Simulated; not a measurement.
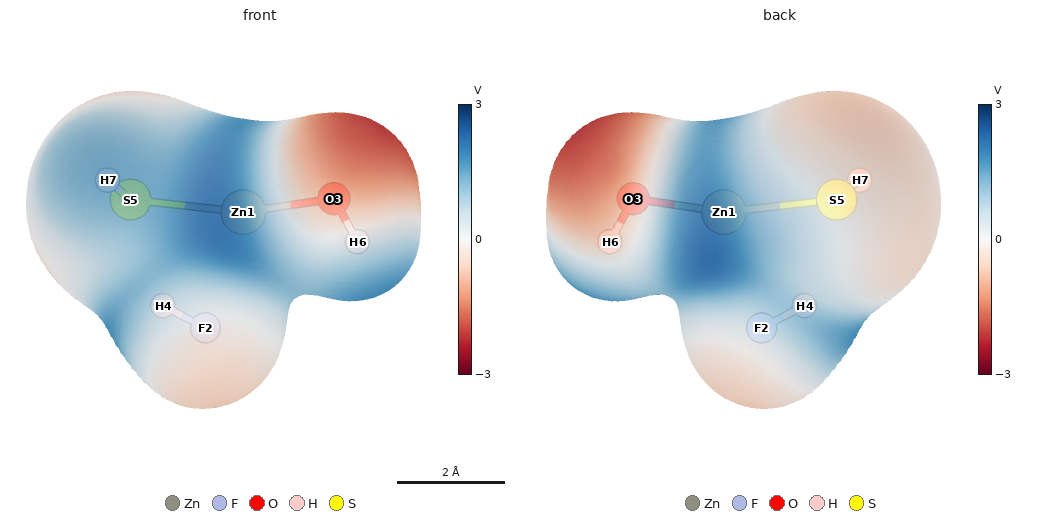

*H2OSZn···HF. The molecular electrostatic potential painted on the density surface at 0.002 e/bohr³, seen from the front and from behind; the colour scale runs from red (negative) to blue (positive).*

The calculation used RKS PBE0-D4/def2-SVP.

```xyz
7

Zn   -0.3228   -0.3760   -0.4549
F     0.5132    0.1041    1.6267
O    -0.0746   -2.0613   -0.9594
H     0.1524    0.9547    1.3796
S    -0.8844    1.7791   -0.3254
H     0.3834   -2.5909   -0.2985
H     0.2328    2.1903   -0.9682
```

**Describe the electrostatic potential map.**

The most negative region (about −2.1 V) lies over O3, the most positive (about +2.4 V) over Zn1. O3 is a likely acceptor of a hydrogen bond.

The PBE0-D4/def2-SVP relaxation behind this (7 atoms in its input) needed 26 s on 2 threads of Arm Neoverse V1, with a peak memory of 0.2 GiB. The host was shared with other jobs. The program was a development build.
